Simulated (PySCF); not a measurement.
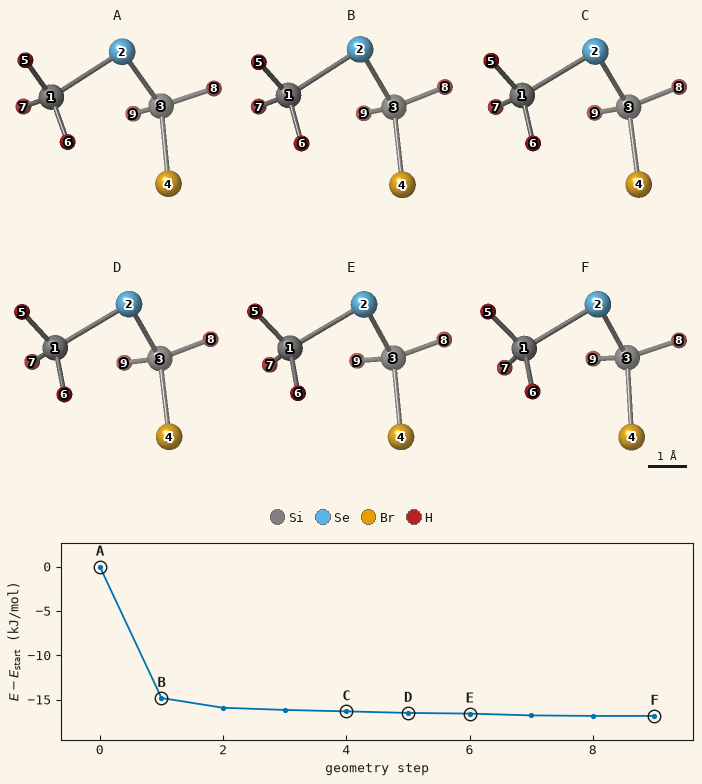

Frames of a relaxation of Si2H5SeBr, marked on the history of the run. A ball-and-stick model, seen at a tilt.

The start comes from GFN2-xTB. Its atoms were then displaced at random by about 0.01 Å.

Method: PBE0-D3(BJ)/def2-SVP geometry optimisation, gas phase (PySCF 2.14.0, density-fitted response routines). 

Describe the path.

After 9 geometry steps the energy has fallen by 16.8 kJ/mol. The atom that moves furthest after the best rigid fit is H7 (0.44 Å). By element the largest moves are H 0.44 Å, Se 0.32 Å, Br 0.15 Å, Si 0.13 Å. Near-neighbour distances that change, for instance: Si1–H6 1.427 → 1.489 Å, Si1–H7 1.451 → 1.492 Å, Si1–H5 1.479 → 1.490 Å, Se2–Si3 2.260 → 2.268 Å. Among the angles between lasting bonds that change: Si1–Se2–Si3 101.8° → 94.7°, Se2–Si1–H5 101.1° → 105.8°, Br4–Si3–H8 104.6° → 108.9°. Among other motions, groups turn about Si1–Se2 by about 20°. The run took 72 s on 1 thread of Arm Neoverse V2 (shared host). From step 0 to 1: Se2 moves most (0.15 Å), energy −14.8 kJ/mol. From step 1 to 4: H9 moves most (0.10 Å), energy −1.51 kJ/mol. From step 4 to 5: H7 moves most (0.15 Å), energy −0.18 kJ/mol. From step 5 to 6: H7 moves most (0.12 Å), energy −0.08 kJ/mol. From step 6 to 9: H9 moves most (0.10 Å), energy −0.26 kJ/mol.

```tsv
step	E − E(0), kJ/mol
0	0.00
1	-14.81
2	-15.91
3	-16.16
4	-16.32
5	-16.49
6	-16.57
7	-16.77
8	-16.83
9	-16.83
```
